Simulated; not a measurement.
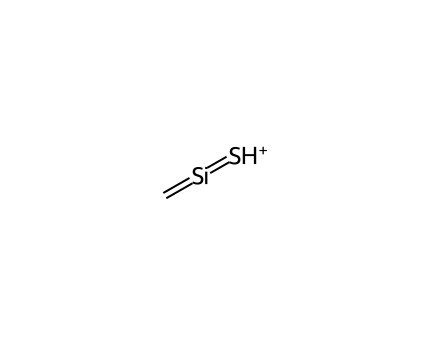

Structural formula above. Charge +1, singlet. The computed structure is the end point of a PBE0-D4/def2-TZVP optimisation. No frequency run is at hand to confirm it as a minimum.

What does the molecule look like in three dimensions?

The species is CH₃SSi⁺. SMILES: `C=[Si]=[SH+]`. It has no ring. The point group is Cs. Coordination, clear cases only: 1 Si bent; 1 S bent.

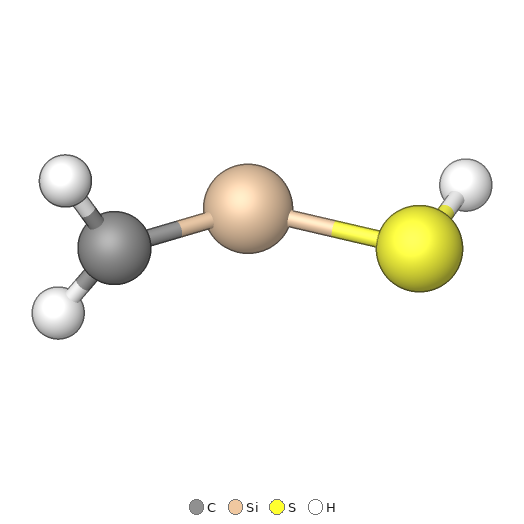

The PBE0-D4/def2-TZVP relaxation behind this (6 atoms in its input) took 23 s (wall time) on 2 threads of Intel Xeon Platinum 8488C. The host was shared with other jobs. The program was a development build.
